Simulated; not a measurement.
# Work function of 1T-VSSe bilayer, like faces together

1T-VSSe bilayer, like faces together between vacuum on both sides (PBE-D3(BJ), 12 × 12 k-points in the plane). The curve is the electrostatic potential energy of an electron, averaged over planes parallel to the surface; zero is the Fermi level.

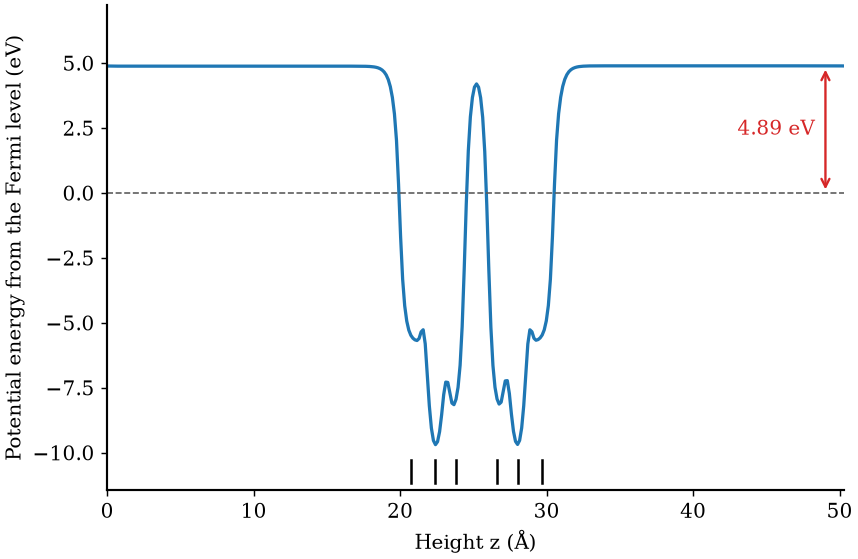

Away from the layers the potential is flat, and its height above the Fermi level is the work function: 4.89 eV on both faces. The ticks at the foot mark the six atomic layers, 8.9 Å from the first to the last. Near the atoms the curve depends on how their cores are smoothed; only its flat parts count here. The sheet is a model: the run doesn't tell whether it can be made.

Unless a measurement is named, the values are calculated.

Run time: 2.1 min on 4 threads of Intel Xeon 6975P-C (Granite Rapids), shared host (cell relaxation, PBE-D3(BJ), spin-polarised, VSeS, 6 atoms, k-mesh 12×12×1, cutoff 420 eV).
